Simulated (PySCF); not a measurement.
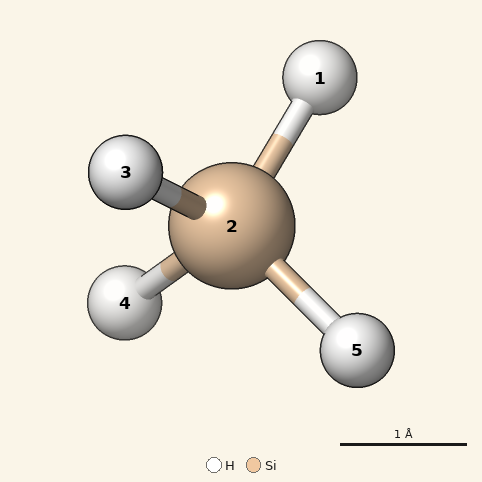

The atoms are numbered. Computed geometry: PBE0-D4/def2-TZVP optimisation. No frequency run is at hand to confirm it as a minimum.

List the bonds and their lengths.

```json
{"bond": "H1–Si2", "length (Å)": "1.485"}
{"bond": "Si2–H3", "length (Å)": "1.485"}
{"bond": "Si2–H4", "length (Å)": "1.485"}
{"bond": "Si2–H5", "length (Å)": "1.485"}
```

Timing: the PBE0-D4/def2-TZVP relaxation behind this (5 atoms in its input) took 8 s of wall time on 4 threads of Intel Xeon at 2.5 GHz. The host was shared, so the time is rough.
